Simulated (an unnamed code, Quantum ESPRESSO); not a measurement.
# 1T-SiSe2, 1 layer against a metal electrode, part 4 of 5

Aim: potential against charge for 1T-SiSe2, 1 layer facing a metal electrode, and the capacitance that follows.

Quantum ESPRESSO 7.5; plane-wave DFT, LDA, GBRV ultrasoft pseudopotentials; geometry by the unnamed code with PAW datasets.

So far. Step 8 (Ground state: charge 0.064 e): The electrode's potential over the Fermi level goes from 8.277 to 10.747 eV, the far face's from 5.895 to 5.952 eV. Step 8 (Ground state: charge 0.064 e): Gauss's law asks for a slope of 180.95 q/A = 1.087 eV/Å in the gap; the run gives 1.085.

**10. Self-consistent run: between two electrodes with a field of 0.004 Ry/bohr**

bc2 puts electrodes at both ends of the cell; esm_efield times the cell length sets the bias between them, and the slab stays neutral.

Contents of bc2.in:

```
&control
  prefix = 'bc2'
  outdir = './out'
  pseudo_dir = './pseudo'
  calculation = 'scf'
  tprnfor = .true.
/
&system
  ibrav = 0
  nat = 3
  ntyp = 2
  ecutwfc = 40
  ecutrho = 200
  occupations = 'smearing'
  smearing = 'fd'
  degauss = 0.004
  assume_isolated = 'esm'
  esm_bc = 'bc2'
  esm_efield = 0.004
/
&electrons
  conv_thr = 1e-07
  mixing_beta = 0.4
  electron_maxstep = 120
  mixing_mode = 'local-TF'
/
ATOMIC_SPECIES
  Se  78.9710  se_lda_v1.uspp.F.UPF
  Si  28.0850  si_lda_v1.uspp.F.UPF
CELL_PARAMETERS angstrom
  3.50794888298888 -0.00000000000000 -0.00000000000000
  -1.75397444149444 3.03797284784562 0.00000000000000
  -0.00000000000000 0.00000000000000 17.80804977810000
ATOMIC_POSITIONS crystal
  Se  0.666666666667 0.333333333333 -0.080679001962
  Si  0.000000000000 0.000000000000 0.000000114052
  Se  0.333333333333 0.666666666667 0.080679001962
K_POINTS automatic
  30 30 1 0 0 0
```

On the command line:

```bash
> OMP_NUM_THREADS=1 mpirun -n 4 pw.x -nk 4 -in bc2.in > bc2.out
```

The log of the run:

```text
[banner, memory and clock lines left out]
Program PWSCF v.7.5 starts
[citation notice left out]

[...]
Message from routine setup:
[...]
bravais-lattice index     =            0
     lattice parameter (alat)  =       6.6291  a.u.
     unit-cell volume          =    1280.7080 (a.u.)^3
     number of atoms/cell      =            3
     number of atomic types    =            2
     number of electrons       =        16.00
     number of Kohn-Sham states=           12
     kinetic-energy cutoff     =      40.0000  Ry
     charge density cutoff     =     200.0000  Ry
     scf convergence threshold =      1.0E-07
     mixing beta               =       0.4000
     number of iterations used =            8  local-TF  mixing
     Exchange-correlation= SLA  PZ   NOGX NOGC
                           (   1   1   0   0   0   0   0)

     Effective Screening Medium Method
     Boundary Conditions: Metal-Slab-Metal
     total charge in unit cell        =   0.0000
     field strength                   =   0.0040 Ry/a.u.
     grid points for fit at edges     =        4

[...]
PseudoPot. # 1 for Se read from file:
     ./pseudo/se_lda_v1.uspp.F.UPF
     Pseudo is Ultrasoft + core correction, Zval =  6.0
     Generated by new atomic code, or converted to UPF format
     Using radial grid of  877 points,  6 beta functions with:
                l(1) =   0
                l(2) =   0
                l(3) =   1
                l(4) =   1
                l(5) =   2
                l(6) =   2
     Q(r) pseudized with  8 coefficients,  rinner =    1.300   1.300   1.300
                                                       1.300   1.300

     PseudoPot. # 2 for Si read from file:
     ./pseudo/si_lda_v1.uspp.F.UPF
     Pseudo is Ultrasoft + core correction, Zval =  4.0
     Generated by new atomic code, or converted to UPF format
     Using radial grid of  899 points,  6 beta functions with:
                l(1) =   0
                l(2) =   0
                l(3) =   1
                l(4) =   1
                l(5) =   2
                l(6) =   2
     Q(r) pseudized with  8 coefficients,  rinner =    0.900   0.900   0.900
                                                       0.900   0.900

     atomic species   valence    mass     pseudopotential
     Se                6.00    78.97100     Se( 1.00)
     Si                4.00    28.08500     Si( 1.00)

      6 Sym. Ops. (no inversion) found

[...]
number of k points=    91  Fermi-Dirac smearing, width (Ry)=  0.0040
[...]
Dense  grid:    61105 G-vectors     FFT dimensions: (  30,  30, 160)

     Smooth grid:    43833 G-vectors     FFT dimensions: (  27,  27, 135)

     Initial potential from superposition of free atoms

     starting charge      15.9993, renormalised to      16.0000

     negative rho (up, down):  3.580E-04 0.000E+00
     Starting wfcs are   12 randomized atomic wfcs

     Self-consistent Calculation

     iteration #  1     ecut=    40.00 Ry     beta= 0.40
     Davidson diagonalization with overlap
     ethr =  1.00E-02,  avg # of iterations =  4.1

     Threshold (ethr) on eigenvalues was too large:
     Diagonalizing with lowered threshold

     Davidson diagonalization with overlap
     ethr =  4.36E-04,  avg # of iterations =  8.5

     negative rho (up, down):  1.758E-04 0.000E+00

     total energy              =     -96.06532858 Ry
     estimated scf accuracy    <       0.04408327 Ry

     iteration #  2     ecut=    40.00 Ry     beta= 0.40
[...]
negative rho (up, down):  2.904E-05 0.000E+00

[...]
total energy              =     -96.06807422 Ry
     estimated scf accuracy    <       0.02152557 Ry

     iteration #  3     ecut=    40.00 Ry     beta= 0.40
[...]
negative rho (up, down):  2.965E-06 0.000E+00

[...]
total energy              =     -96.07295105 Ry
     estimated scf accuracy    <       0.00607566 Ry

     iteration #  4     ecut=    40.00 Ry     beta= 0.40
[...]
c_bands:  1 eigenvalues not converged
     c_bands:  1 eigenvalues not converged
     c_bands:  1 eigenvalues not converged
     c_bands:  1 eigenvalues not converged
     c_bands:  1 eigenvalues not converged
     c_bands:  1 eigenvalues not converged
     c_bands:  1 eigenvalues not converged
     c_bands:  1 eigenvalues not converged
     c_bands:  1 eigenvalues not converged
[...]
negative rho (up, down):  1.002E-06 0.000E+00

[...]
total energy              =     -96.07569343 Ry
     estimated scf accuracy    <       0.00199095 Ry

     iteration #  5     ecut=    40.00 Ry     beta= 0.40
[...]
c_bands:  1 eigenvalues not converged
     c_bands:  1 eigenvalues not converged
     c_bands:  1 eigenvalues not converged
     c_bands:  1 eigenvalues not converged
     c_bands:  1 eigenvalues not converged
     c_bands:  1 eigenvalues not converged
[...]
negative rho (up, down):  5.399E-07 0.000E+00

[...]
total energy              =     -96.07679153 Ry
     estimated scf accuracy    <       0.00069279 Ry

     iteration #  6     ecut=    40.00 Ry     beta= 0.40
[...]
c_bands:  1 eigenvalues not converged
     c_bands:  1 eigenvalues not converged
     c_bands:  1 eigenvalues not converged
     c_bands:  1 eigenvalues not converged
     c_bands:  2 eigenvalues not converged
     c_bands:  2 eigenvalues not converged
     c_bands:  1 eigenvalues not converged
     c_bands:  1 eigenvalues not converged
[...]
negative rho (up, down):  4.460E-07 0.000E+00

[...]
total energy              =     -96.07715172 Ry
     estimated scf accuracy    <       0.00023585 Ry

[...]
iteration # 12     ecut=    40.00 Ry     beta= 0.40
[...]
negative rho (up, down):  5.009E-04 0.000E+00

[...]
total energy              =     -96.07711561 Ry
     estimated scf accuracy    <       0.00000331 Ry

     iteration # 13     ecut=    40.00 Ry     beta= 0.40
[...]
negative rho (up, down):  4.874E-04 0.000E+00

[...]
total energy              =     -96.07711810 Ry
     estimated scf accuracy    <       0.00000093 Ry

     iteration # 14     ecut=    40.00 Ry     beta= 0.40
[...]
negative rho (up, down):  4.930E-04 0.000E+00

[...]
total energy              =     -96.07711636 Ry
     estimated scf accuracy    <       0.00000077 Ry

     iteration # 15     ecut=    40.00 Ry     beta= 0.40
[...]
negative rho (up, down):  4.844E-04 0.000E+00

[...]
End of self-consistent calculation

          k = 0.0000 0.0000 0.0000 (  5527 PWs)   bands (ev):

   -19.9260 -17.9884 -10.9965  -6.4377  -5.5093  -5.5093  -5.3127  -5.3127
    -2.9127  -1.6343  -0.7115  -0.7112

          k = 0.0000 0.0385 0.0000 (  5531 PWs)   bands (ev):

   -19.9119 -17.9787 -10.9921  -6.4322  -5.7578  -5.6443  -5.3271  -5.2122
    -2.7877  -1.5223  -0.7535  -0.6842

[...]
the Fermi energy is    -4.7746 ev

!    total energy              =     -96.07712078 Ry
     estimated scf accuracy    <       0.00000003 Ry
     smearing contrib. (-TS)   =      -0.00004733 Ry
     internal energy E=F+TS    =     -96.07707345 Ry

     The total energy is F=E-TS. E is the sum of the following terms:
     one-electron contribution =   -1159.00786081 Ry
     hartree contribution      =     581.37634413 Ry
     xc contribution           =     -62.93701848 Ry
     ewald contribution        =     544.49146172 Ry

     convergence has been achieved in  15 iterations

     negative rho (up, down):  4.844E-04 0.000E+00

     Forces acting on atoms (cartesian axes, Ry/au):

     atom    1 type  1   force =     0.00000000   -0.00000000    0.01430652
     atom    2 type  2   force =     0.00000000    0.00000000   -0.00136424
     atom    3 type  1   force =     0.00000000    0.00000000   -0.01310924

     Total force =     0.019452     Total SCF correction =     0.000218

[...]
```

Read from the output:

| Quantity | Value |
| --- | --- |
| Fermi energy | -4.775 eV |
| slope of the potential below | -0.1441 eV/Å |
| vacuum line at the lower end of the cell, over the Fermi level | 6.606 eV |
| slope of the potential above | -0.1440 eV/Å |
| vacuum line at the upper end of the cell, over the Fermi level | 4.775 eV |

The potential energy, planar mean oscillates, so the rows of the table below give means over windows of 1 Å about each position, cut where the curve ends. Its maxima inside the range that stand out by 2 % of the span (Å: eV): -0.7: -5.18, 0.7: -5.20, 3.8: 5.46. Its minima: -1.4: -14.1, 0.0: -9.95, 1.4: -14.1.

Electrostatic potential energy of an electron; zero at the Fermi level, which the smearing puts inside the gap. Potential energy, planar mean against z; means over each step:

```
z (Å)  potential energy, planar mean (eV)
   -8                                6.48
   -7                                6.33
   -6                                6.19
   -5                                6.04
   -4                                5.87
   -3                                5.10
   -2                               -4.17
   -1                               -9.33
    0                               -8.44
    1                               -9.34
    2                               -4.21
    3                                4.92
    4                                5.44
    5                                5.33
    6                                5.19
    7                                5.05
    8                                4.90
```

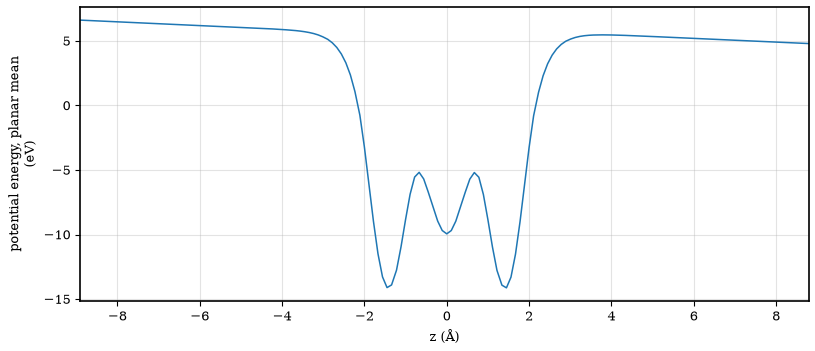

Potential energy, planar mean, plotted against z.

The set field of 0.103 V/Å over 17.8 Å is a bias of 1.83 V; the two ends of the cell differ by 1.83 eV. The slope in the vacuum is 0.144 eV/Å in size, more than the set field, because the slab carries little of the drop.

(Part 4 of 5 ends here.)

[Logs are printed without paths, hosts, clocks, repeated set-up lines and the standing remarks that a program may print on its own settings, such as how far it seeks lower states.]

[Hosts, paths, dates, database ids (printed as entryN), source tags and the programs' standing remarks are cut or masked in the printed files.]

[Maps of the electrostatic potential energy from the unnamed code leave out the sawtooth potential of an applied field or a dipole correction, so their vacuum need not be flat; planar profiles and work functions include it.]
